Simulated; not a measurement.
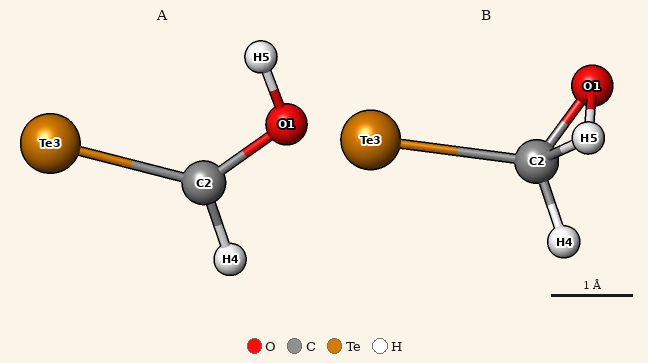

Two geometries of CH$_{2}$OTe, drawn at one scale. One is the start of a relaxation, the other its converged end. A ball-and-stick model, seen face on.

Method: RKS CAM-B3LYP/def2-SVP. Settings: no spin polarisation; force threshold 0.02 eV/Å; at most 50 steps.

Which of the two is the end point?

Answer. Structure A is the relaxed one. The run was meant to prepare an end point of a later path (hydrogen shift) calculation, from a guessed geometry; whether the relaxed structure still is that end point isn't judged here. After 13 accepted moves (15 points after the start) the energy has fallen by 4.509 eV. Largest force component: 14 eV/Å at the start, 0.0065 eV/Å at the end. The line search rejected the trial steps at points 5, 13 of the run, counted from 0. The largest move after the best rigid fit is that of H5, 1.02 Å. By element the largest moves are H 1.02 Å, O 0.71 Å, C 0.29 Å, Te 0.10 Å. Near-neighbour distances that change, for instance: C2–H5 1.090 → 1.871 Å, O1–H5 1.152 → 0.975 Å, O1–C2 1.179 → 1.311 Å, C2–Te3 2.090 → 1.985 Å. Bonds break: C2–H5 (1.09 → 1.87 Å). Among the angles between lasting bonds that change: C2–O1–H5 55.7° → 109.0°, O1–C2–H4 124.9° → 110.7°, O1–C2–Te3 119.0° → 126.7°. Among other motions, groups turn about O1–C2 by about 110°.

Time and hardware: the CAM-B3LYP/def2-SVP relaxation behind this (5 atoms in its input) took 47 s of wall time on one thread of Arm Neoverse V1, with a peak memory of 0.14 GiB. Command: `dft run input.yaml --threads 1 --pin off --max-ram 2048MiB --backend cpu --events-out ev --progress --plain --runs-dir out`. The host was shared, and the program was a development build.
